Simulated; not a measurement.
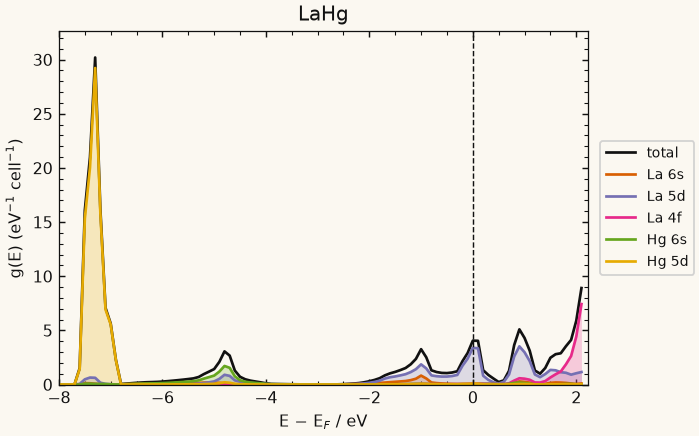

Density of states. Energies are counted from the Fermi level. The partial curves are projected on Löwdin-orthogonalised atomic shells.

This input was run:

```
crystal:
  lattice:
    - [3.8369977981, 0.0, 0.0]
    - [0.0, 3.8369977981, 0.0]
    - [0.0, 0.0, 3.8369977981]
  atoms:
    - { symbol: La, position: [0.0, 0.0, 0.0] }
    - { symbol: Hg, position: [0.5, 0.5, 0.5] }
basis:
  ecutwfc: 420
  ecutrho_ratio: 4
kpoints:
  mp_grid: { grid: [6, 6, 6] }
hamiltonian:
  xc: pbe
  hubbard:
    sites: [{ species: La, l: f, u_eff: linear-response }]
    lr: { qmesh: [2, 2, 2] }
    projectors: all-electron-atomic
scf:
  occupations: { method: gaussian, width: 0.05 }
output:
  forces: true
  stress: true
  eigenvalues: true
  populations: true
  hubbard: { sites: [{ species: La, l: f }] }
  dos: { projected: true, de: 0.02 }
  write_density: true
  write_potential: true
  elf: true
  volumetric_format: npy
```

Launched with:
```bash
dft run input.yaml --threads 4 --pin off --max-ram 6144MiB --backend cpu --events-out ev --progress --plain --runs-dir out
```

Q: What is the density of states at the Fermi level?

A: It is a metal. The density of states at the Fermi level isn't well fixed here: it changes fast, and within 0.3 eV it runs from 0.88 to 4.1 per eV and cell.

Q: Where is the centre of the Hg 5d band?

A: Over the range shown, the centre of the Hg 5d weight lies 7.2 eV below the Fermi level, and the shell is essentially full.

Spin-orbit coupling is left out, which matters for Hg. The run has no spin polarisation, and a density of states this high at the Fermi level may favour a magnetic state.

The run behind this (2 atoms in its input) took 5.8 s of wall time on 4 threads of Intel Xeon Platinum 8488C (Sapphire Rapids), with a peak memory of 0.55 GiB. The host was shared, so the time is rough. The program was a development build.
